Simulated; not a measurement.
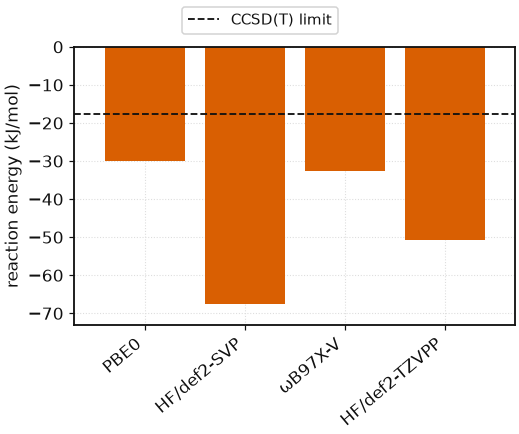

Electronic reaction energy of C₂H₃Cl₂F (CC(F)(Cl)Cl) + HF (F) → C₂H₃ClF₂ (CC(F)(F)Cl) + HCl (Cl) (SMILES in brackets) at several levels (functionals in def2-TZVPP unless a basis is named), isolated molecules at PBE0-D4 triple-zeta geometries, minima by their frequencies, no zero-point or thermal terms. The line is frozen-core CCSD(T) at the basis limit (MP2 extrapolated from triple and quadruple zeta, plus CCSD(T) less MP2 in a smaller set). No dispersion term is added to PBE0. The distance of HF/def2-SVP to the limit includes basis error. The limit lies 8.5 kJ/mol from CCSD(T)/def2-TZVPP, so the line itself is uncertain by a part of that.

### What do zero-point energy and temperature add?

Zero-point change −2.4 kJ/mol; at 298.15 K and 1 bar the CCSD(T) limit plus thermal terms gives an enthalpy of reaction of −21.0 and a free energy of −21.6 kJ/mol (harmonic PBE0-D4 modes, ideal gas).

### Give the values.

| level | kJ/mol | less CCSD(T) limit |
| --- | --- | --- |
| PBE0 | −30.0 | −12.3 |
| HF/def2-SVP | −67.7 | −50.0 |
| ωB97X-V | −32.6 | −15.0 |
| HF/def2-TZVPP | −50.7 | −33.1 |
| CCSD(T) limit | −17.6 | 0.0 |
